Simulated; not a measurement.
**PN: geometry relaxation**

System: PN (phosphorous nitride), SMILES N#P.
Method: CCSD/cc-pVDZ, RHF.

Figures and captions count atoms from 1; the log counts them from 0 in places.

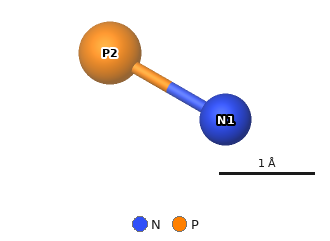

*The structure as given in the input (ball-and-stick view, seen at an oblique angle; atoms are numbered from 1 in the order of the input).*

Bond lengths as drawn: N–P 1.49 Å.

Summary:

| quantity | value |
| --- | --- |
| outcome | converged |
| total energy | −395.436441 hartree |
| SCF energy | −395.140817 hartree |
| MP2 energy | −395.435816 hartree |
| CCSD energy | −395.436441 hartree |
| correlation energy | −0.295624 hartree |
| basis functions | 32 |
| largest force | 0.000 eV/Å |
| T1 diagnostic | 0.019 |
| SCF solution under orbital rotations | stable within restricted orbitals |
| HOMO of the SCF reference | −11.82 eV |
| LUMO of the SCF reference | 1.64 eV |
| hardware | 1 thread of Arm Neoverse V1, 24 GiB of memory available, shared host |
| wall time | 4.8 s |
| peak memory | 0.1 GiB |

The input:
```yaml
crystal:
  periodic: [false, false, false]
  atoms:
    - {symbol: "N", position_ang: [0.000000, 0.000000, 0.000000]}
    - {symbol: P, position_ang: [0.000000, 0.000000, 1.490866]}
basis:
  gaussian:
    orbitals: cc-pVDZ
scf:
  omitted_lower_state_checks: [cluster_reference]
accuracy: high
correlation:
  method: ccsd
relax:
  f_tol: 0.002
output: {orbitals: {seedname: orbitals}}
```

Launch command:
```bash
dft run in.yaml --threads 1 --pin off --max-ram 3480MiB --events-out events.jsonl --progress --plain --runs-dir runs
```

The program's output:
```
The last accepted step is kept in runs//last_step.txt (removed where the run ends without a failure and the disk answers)
Functional definition: HF
  name "HF"
  exchange = exact_x
  correlation = 0
these checks for a lower state are left out or cut short: cluster_reference
619 factors; integrals over basis functions are off by at most 2.2e-9 eV
mean field evaluation 1: about -10749.3087 eV, gradient 3.4e1 eV
mean field evaluation 2: about -10749.3118 eV, gradient 3.4e1 eV
mean field evaluation 4: about -10752.3618 eV, gradient 2.2e0 eV
mean field evaluation 8: about -10752.3932 eV, gradient 5.7e-4 eV
mean field -10752.39315082 eV, -395.1431600588 hartree, gradient 1.7e-8 eV, S^2 0.000000; 0 other end points of the search recorded, 0 dependent functions left out; unrestricted orbitals would lower it
6 core orbitals not correlated: weight in the atoms' cores, before any rotation towards them, 1.000 or more for the frozen orbitals, at most 0.000 for the correlated occupied ones
reference -10752.39315082 eV, -395.1431600588 hartree; 5, 5 occupied and 21, 21 virtual orbitals, 619 factors
second order -7.91105465 eV of doubles, -0.00000000 eV of singles
cycle   1  -7.43921757 eV  change    4.7e-1 eV  update   1.2e-1
cycle   2  -7.85511646 eV  change   -4.2e-1 eV  update   4.0e-2
cycle   3  -7.95076258 eV  change   -9.6e-2 eV  update   1.6e-2
cycle   4  -7.95707229 eV  change   -6.3e-3 eV  update   5.4e-3
cycle   5  -7.96607895 eV  change   -9.0e-3 eV  update   2.5e-3
cycle   6  -7.96589444 eV  change    1.8e-4 eV  update   4.9e-4
cycle   7  -7.96609964 eV  change   -2.1e-4 eV  update   1.4e-4
cycle   8  -7.96627158 eV  change   -1.7e-4 eV  update   4.0e-5
cycle   9  -7.96624220 eV  change    2.9e-5 eV  update   1.1e-5
cycle  10  -7.96623914 eV  change    3.1e-6 eV  update   3.4e-6
cycle  11  -7.96624238 eV  change   -3.2e-6 eV  update   1.3e-6
cycle  12  -7.96624088 eV  change    1.5e-6 eV  update   4.4e-7
cycle  13  -7.96624140 eV  change   -5.3e-7 eV  update   1.5e-7
cycle  14  -7.96624143 eV  change   -2.6e-8 eV  update   5.8e-8
cycle  15  -7.96624151 eV  change   -8.4e-8 eV  update   3.4e-8
cycle  16  -7.96624105 eV  change    4.6e-7 eV  update   1.3e-7
cycle  17  -7.96624110 eV  change   -4.7e-8 eV  update   5.4e-8
cycle  18  -7.96624103 eV  change    7.2e-8 eV  update   2.3e-8
cycle  19  -7.96624101 eV  change    2.2e-8 eV  update   7.8e-9
cycle  20  -7.96624101 eV  change   -2.8e-9 eV  update   2.5e-9
cycle  21  -7.96624101 eV  change   7.0e-10 eV  update   1.1e-9
WARN: the results are in doubt because among natural orbitals full CI differs from the method by -0.156 eV
the calculation of the forces begins
mean field evaluation 16: about -10752.3932 eV, gradient 1.7e-8 eV
relax step   1: F+E_penalty+E_count = -10760.35939183 eV  Δ(F+E_penalty+E_count) = +0.000e0 eV  max|allowed force component| = 1.403e0 eV/Å  Δτ_max = 0.0000 Å  (43 SCF iters, accepted)
these checks for a lower state are left out or cut short: starts, cluster_reference, orbital_swaps, neighbouring_geometries, increment
619 factors; integrals over basis functions are off by at most 2.1e-9 eV
mean field -10752.36136264 eV, -395.1419918648 hartree, gradient 3.0e-8 eV, S^2 0.000000; 0 other end points of the search recorded, 0 dependent functions left out; unrestricted orbitals would lower it
6 core orbitals not correlated: weight in the atoms' cores, before any rotation towards them, 1.000 or more for the frozen orbitals, at most 0.000 for the correlated occupied ones
reference -10752.36136264 eV, -395.1419918648 hartree; 5, 5 occupied and 21, 21 virtual orbitals, 619 factors
second order -7.97541950 eV of doubles, -0.00000000 eV of singles
cycle   1  -7.46532580 eV  change    5.1e-1 eV  update   1.2e-1
cycle   2  -7.89445905 eV  change   -4.3e-1 eV  update   4.2e-2
cycle   3  -7.99277206 eV  change   -9.8e-2 eV  update   1.7e-2
cycle   4  -7.99979180 eV  change   -7.0e-3 eV  update   5.7e-3
cycle   5  -8.00946174 eV  change   -9.7e-3 eV  update   2.6e-3
cycle   6  -8.00925724 eV  change    2.0e-4 eV  update   5.2e-4
cycle   7  -8.00946486 eV  change   -2.1e-4 eV  update   1.5e-4
cycle   8  -8.00966098 eV  change   -2.0e-4 eV  update   4.3e-5
cycle   9  -8.00962863 eV  change    3.2e-5 eV  update   1.2e-5
cycle  10  -8.00962473 eV  change    3.9e-6 eV  update   3.7e-6
cycle  11  -8.00962849 eV  change   -3.8e-6 eV  update   1.4e-6
cycle  12  -8.00962697 eV  change    1.5e-6 eV  update   4.8e-7
cycle  13  -8.00962732 eV  change   -3.5e-7 eV  update   1.5e-7
cycle  14  -8.00962723 eV  change    8.8e-8 eV  update   6.0e-8
cycle  15  -8.00962729 eV  change   -5.6e-8 eV  update   3.4e-8
cycle  16  -8.00962789 eV  change   -6.0e-7 eV  update   1.0e-7
cycle  17  -8.00962777 eV  change    1.2e-7 eV  update   3.0e-8
cycle  18  -8.00962783 eV  change   -6.5e-8 eV  update   1.1e-8
cycle  19  -8.00962784 eV  change   -7.8e-9 eV  update   3.6e-9
cycle  20  -8.00962784 eV  change   -3.4e-9 eV  update   1.2e-9
cycle  21  -8.00962784 eV  change   4.1e-10 eV  update  5.4e-10
the calculation of the forces begins
relax step   2: F+E_penalty+E_count = -10760.37099049 eV  Δ(F+E_penalty+E_count) = -1.160e-2 eV  max|allowed force component| = 6.000e-1 eV/Å  Δτ_max = 0.0058 Å  (40 SCF iters, accepted)
these checks for a lower state are left out or cut short: starts, cluster_reference, orbital_swaps, neighbouring_geometries, increment
619 factors; integrals over basis functions are off by at most 2.1e-9 eV
mean field evaluation 32: about -10752.3307 eV, gradient 1.7e-8 eV
mean field -10752.33074935 eV, -395.1408668472 hartree, gradient 3.2e-8 eV, S^2 0.000000; 0 other end points of the search recorded, 0 dependent functions left out; unrestricted orbitals would lower it
6 core orbitals not correlated: weight in the atoms' cores, before any rotation towards them, 1.000 or more for the frozen orbitals, at most 0.000 for the correlated occupied ones
reference -10752.33074935 eV, -395.1408668472 hartree; 5, 5 occupied and 21, 21 virtual orbitals, 619 factors
second order -8.02528448 eV of doubles, -0.00000000 eV of singles
cycle   1  -7.48499730 eV  change    5.4e-1 eV  update   1.2e-1
cycle   2  -7.92463993 eV  change   -4.4e-1 eV  update   4.3e-2
cycle   3  -8.02501252 eV  change   -1.0e-1 eV  update   1.7e-2
cycle   4  -8.03260381 eV  change   -7.6e-3 eV  update   5.8e-3
cycle   5  -8.04281224 eV  change   -1.0e-2 eV  update   2.7e-3
cycle   6  -8.04258991 eV  change    2.2e-4 eV  update   5.4e-4
cycle   7  -8.04279783 eV  change   -2.1e-4 eV  update   1.5e-4
cycle   8  -8.04301422 eV  change   -2.2e-4 eV  update   4.6e-5
cycle   9  -8.04297957 eV  change    3.5e-5 eV  update   1.3e-5
cycle  10  -8.04297489 eV  change    4.7e-6 eV  update   4.0e-6
cycle  11  -8.04297881 eV  change   -3.9e-6 eV  update   1.5e-6
cycle  12  -8.04297694 eV  change    1.9e-6 eV  update   5.2e-7
cycle  13  -8.04297775 eV  change   -8.1e-7 eV  update   1.7e-7
cycle  14  -8.04297766 eV  change    8.6e-8 eV  update   5.4e-8
cycle  15  -8.04297756 eV  change    1.0e-7 eV  update   3.2e-8
cycle  16  -8.04297774 eV  change   -1.8e-7 eV  update   2.1e-7
cycle  17  -8.04297766 eV  change    7.4e-8 eV  update   9.0e-8
cycle  18  -8.04297758 eV  change    8.5e-8 eV  update   3.2e-8
cycle  19  -8.04297757 eV  change    1.4e-8 eV  update   1.1e-8
cycle  20  -8.04297757 eV  change   -3.6e-9 eV  update   4.0e-9
cycle  21  -8.04297757 eV  change   -3.8e-9 eV  update   1.3e-9
cycle  22  -8.04297757 eV  change  -3.7e-11 eV  update  5.1e-10
the calculation of the forces begins
relax step   3: F+E_penalty+E_count = -10760.37372693 eV  Δ(F+E_penalty+E_count) = -2.736e-3 eV  max|allowed force component| = 2.320e-2 eV/Å  Δτ_max = 0.0044 Å  (41 SCF iters, accepted)
these checks for a lower state are left out or cut short: starts, cluster_reference, orbital_swaps, neighbouring_geometries, increment
619 factors; integrals over basis functions are off by at most 2.1e-9 eV
mean field -10752.32938742 eV, -395.1408167972 hartree, gradient 1.8e-8 eV, S^2 0.000000; 0 other end points of the search recorded, 0 dependent functions left out; unrestricted orbitals would lower it
6 core orbitals not correlated: weight in the atoms' cores, before any rotation towards them, 1.000 or more for the frozen orbitals, at most 0.000 for the correlated occupied ones
reference -10752.32938742 eV, -395.1408167972 hartree; 5, 5 occupied and 21, 21 virtual orbitals, 619 factors
second order -8.02733444 eV of doubles, -0.00000000 eV of singles
cycle   1  -7.48579561 eV  change    5.4e-1 eV  update   1.2e-1
cycle   2  -7.92587578 eV  change   -4.4e-1 eV  update   4.3e-2
cycle   3  -8.02633049 eV  change   -1.0e-1 eV  update   1.7e-2
cycle   4  -8.03394761 eV  change   -7.6e-3 eV  update   5.9e-3
cycle   5  -8.04417887 eV  change   -1.0e-2 eV  update   2.7e-3
cycle   6  -8.04395541 eV  change    2.2e-4 eV  update   5.4e-4
cycle   7  -8.04416400 eV  change   -2.1e-4 eV  update   1.5e-4
cycle   8  -8.04438053 eV  change   -2.2e-4 eV  update   4.6e-5
cycle   9  -8.04434667 eV  change    3.4e-5 eV  update   1.3e-5
cycle  10  -8.04434174 eV  change    4.9e-6 eV  update   4.0e-6
cycle  11  -8.04434554 eV  change   -3.8e-6 eV  update   1.5e-6
cycle  12  -8.04434387 eV  change    1.7e-6 eV  update   5.0e-7
cycle  13  -8.04434438 eV  change   -5.2e-7 eV  update   1.5e-7
cycle  14  -8.04434430 eV  change    8.2e-8 eV  update   4.9e-8
cycle  15  -8.04434428 eV  change    2.5e-8 eV  update   2.8e-8
cycle  16  -8.04434393 eV  change    3.5e-7 eV  update   1.9e-7
cycle  17  -8.04434387 eV  change    6.1e-8 eV  update   8.3e-8
cycle  18  -8.04434374 eV  change    1.3e-7 eV  update   2.8e-8
cycle  19  -8.04434373 eV  change    8.2e-9 eV  update   8.0e-9
cycle  20  -8.04434374 eV  change   -2.5e-9 eV  update   2.9e-9
cycle  21  -8.04434374 eV  change   -3.0e-9 eV  update   1.1e-9
cycle  22  -8.04434374 eV  change  -5.5e-10 eV  update  4.2e-10
the calculation of the forces begins
relax step   4: F+E_penalty+E_count = -10760.37373116 eV  Δ(F+E_penalty+E_count) = -4.237e-6 eV  max|allowed force component| = 2.838e-4 eV/Å  Δτ_max = 0.0002 Å  (30 SCF iters, accepted)
these checks for a lower state are left out or cut short: cluster_reference
619 factors; integrals over basis functions are off by at most 2.1e-9 eV
mean field -10752.32938742 eV, -395.1408167972 hartree, gradient 1.8e-8 eV, S^2 0.000000; 1 other end points of the search recorded, 0 dependent functions left out; unrestricted orbitals would lower it
6 core orbitals not correlated: weight in the atoms' cores, before any rotation towards them, 1.000 or more for the frozen orbitals, at most 0.000 for the correlated occupied ones
reference -10752.32938742 eV, -395.1408167972 hartree; 5, 5 occupied and 21, 21 virtual orbitals, 619 factors
second order -8.02733444 eV of doubles, -0.00000000 eV of singles
cycle   1  -7.48579561 eV  change    5.4e-1 eV  update   1.2e-1
cycle   2  -7.92587578 eV  change   -4.4e-1 eV  update   4.3e-2
cycle   3  -8.02633049 eV  change   -1.0e-1 eV  update   1.7e-2
cycle   4  -8.03394761 eV  change   -7.6e-3 eV  update   5.9e-3
cycle   5  -8.04417887 eV  change   -1.0e-2 eV  update   2.7e-3
cycle   6  -8.04395541 eV  change    2.2e-4 eV  update   5.4e-4
cycle   7  -8.04416400 eV  change   -2.1e-4 eV  update   1.5e-4
cycle   8  -8.04438053 eV  change   -2.2e-4 eV  update   4.6e-5
cycle   9  -8.04434667 eV  change    3.4e-5 eV  update   1.3e-5
cycle  10  -8.04434174 eV  change    4.9e-6 eV  update   4.0e-6
cycle  11  -8.04434554 eV  change   -3.8e-6 eV  update   1.5e-6
cycle  12  -8.04434387 eV  change    1.7e-6 eV  update   5.0e-7
cycle  13  -8.04434438 eV  change   -5.2e-7 eV  update   1.5e-7
cycle  14  -8.04434430 eV  change    8.2e-8 eV  update   4.9e-8
cycle  15  -8.04434428 eV  change    2.5e-8 eV  update   2.8e-8
cycle  16  -8.04434393 eV  change    3.5e-7 eV  update   1.9e-7
cycle  17  -8.04434387 eV  change    6.1e-8 eV  update   8.3e-8
cycle  18  -8.04434374 eV  change    1.3e-7 eV  update   2.8e-8
cycle  19  -8.04434373 eV  change    8.2e-9 eV  update   8.0e-9
cycle  20  -8.04434374 eV  change   -2.5e-9 eV  update   2.9e-9
cycle  21  -8.04434374 eV  change   -3.0e-9 eV  update   1.1e-9
cycle  22  -8.04434374 eV  change  -5.5e-10 eV  update  4.2e-10
```

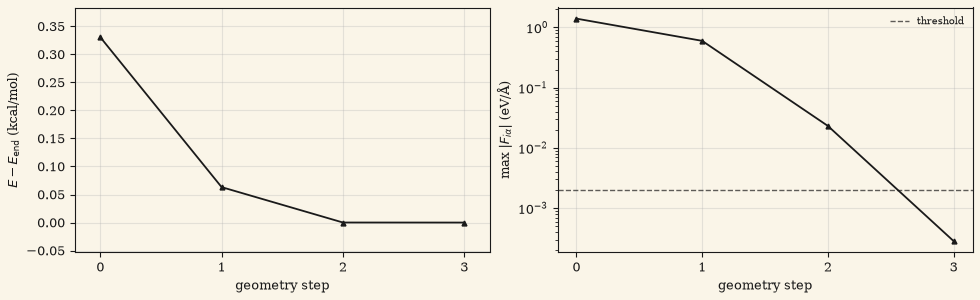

*Progress of the relaxation, step by step (the first geometry is step 0 here and step 1 in the log).*

Over 3 geometry steps the energy falls by 0.33 kcal/mol. Largest force component: 1.4 eV/Å at the start, 0.00028 eV/Å at the end. The largest moves after the best rigid fit, 0.010 Å, are those of N1 and P2. By element the largest moves are N 0.010 Å, P 0.010 Å. Distances before and after: N1–P2 1.491 → 1.512 Å. (Atoms are counted from 1 in the order of the input.)

```
WARN: the results are in doubt because among natural orbitals full CI differs from the method by -0.165 eV
the calculation of the forces begins
Total energy: -10760.37373116 eV, -395.4364409770 hartree
Atom 0 at     0.000000    -0.000000    -0.010421 Å, force    -0.000000     0.000000    -0.000284 eV/Å
Atom 1 at    -0.000000     0.000000     1.501287 Å, force     0.000000    -0.000000     0.000284 eV/Å
Dipole moment:     0.000000     0.000000     0.511735 e Å
In doubt: among natural orbitals full CI differs from the method by -0.165 eV
Checks for a lower state left out: cluster_reference
```

Trajectory as extended XYZ (Å, eV, eV/Å), 4 frames, from step=1 to step=4:
```
2
Properties=species:S:1:pos:R:3:forces:R:3 step=1 energy=-10760.35939
N     0.0000    0.0000    0.0000    0.0000   0.0000  -1.4030
P     0.0000    0.0000    1.4909    0.0000   0.0000   1.4030
2
Properties=species:S:1:pos:R:3:forces:R:3 step=2 energy=-10760.37099
N     0.0000    0.0000   -0.0058    0.0000   0.0000  -0.6000
P     0.0000    0.0000    1.4967    0.0000   0.0000   0.6000
2
Properties=species:S:1:pos:R:3:forces:R:3 step=3 energy=-10760.37373
N     0.0000    0.0000   -0.0102    0.0000   0.0000  -0.0232
P     0.0000    0.0000    1.5011    0.0000   0.0000   0.0232
2
Properties=species:S:1:pos:R:3:forces:R:3 step=4 energy=-10760.37373
N     0.0000    0.0000   -0.0104    0.0000   0.0000  -0.0003
P     0.0000    0.0000    1.5013    0.0000   0.0000   0.0003
```

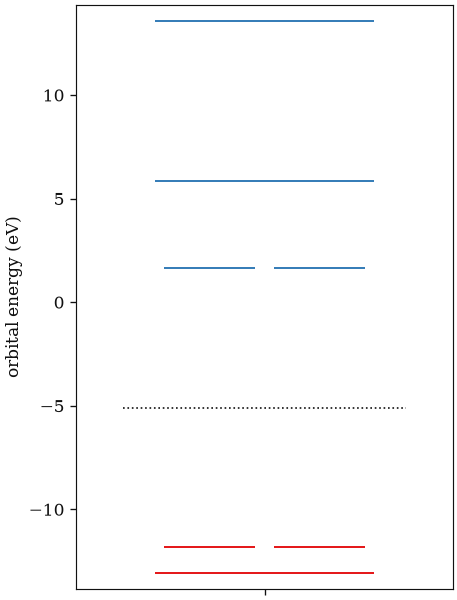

*Orbital energies near the frontier (SCF reference); the dotted line parts filled from empty levels, and levels within 0.02 eV of each other stand side by side.*

Highest filled −11.82 eV, lowest empty 1.64 eV, 13.46 eV apart.
